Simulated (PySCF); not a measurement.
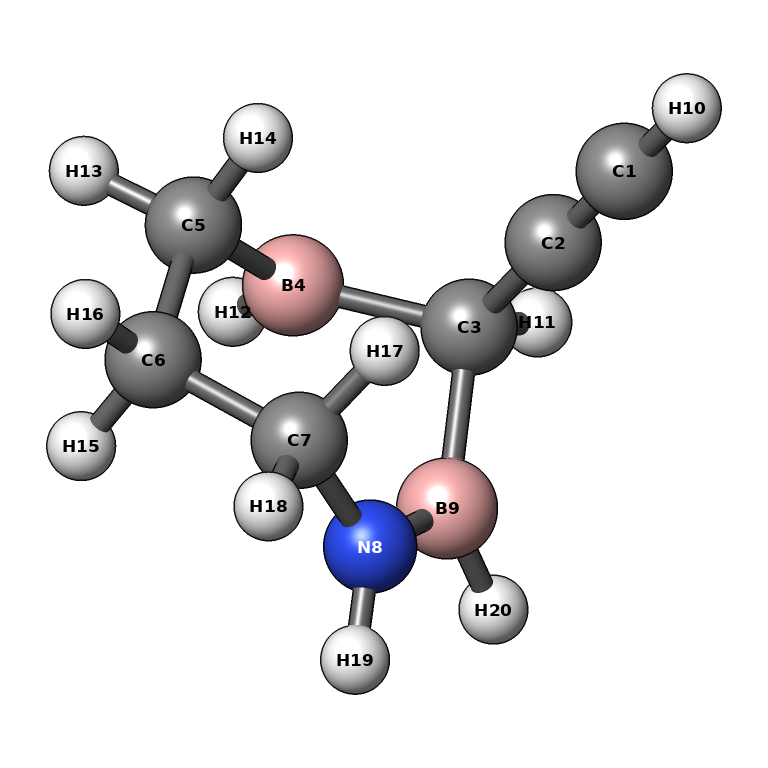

Every bond is drawn as one stick. The geometry was computed by an optimisation with GFN2-xTB. No frequency run is at hand to confirm it as a minimum. Level of theory: PBE0/pcSseg-1 (PySCF 2.14.0).

Question. Which bond between heavy atoms has the highest Mayer bond order?

Answer. C1–C2, 2.50, at a length of 1.199 Å.

Question. Which bond between heavy atoms has the lowest Mayer bond order?

Answer. C3–B9, 0.84, at 1.622 Å.

List the Mayer bond orders of C1–C2, C2–C3, C3–B4, C3–B9, B4–C5, C5–C6, C6–C7, C7–N8, N8–B9 (bonds between heavy atoms, one of each equivalent set).

| bond | Mayer order | length (Å) |
| --- | --- | --- |
| C1–C2 | 2.50 | 1.199 |
| C2–C3 | 1.05 | 1.443 |
| C3–B4 | 0.97 | 1.562 |
| C3–B9 | 0.84 | 1.622 |
| B4–C5 | 1.01 | 1.586 |
| C5–C6 | 1.03 | 1.540 |
| C6–C7 | 1.03 | 1.533 |
| C7–N8 | 0.95 | 1.455 |
| N8–B9 | 1.36 | 1.378 |

The geometry is semi-empirical. Around B such bond lengths and angles can be off by a tenth of an ångström or more and by several degrees, and values that hang on the shape move with them.

The PBE0/pcSseg-1 NMR shielding run behind this (20 atoms in its input) needed 42 s on one thread of Arm Neoverse V1, with a peak memory of 0.93 GiB. The host was shared, so the time is rough.
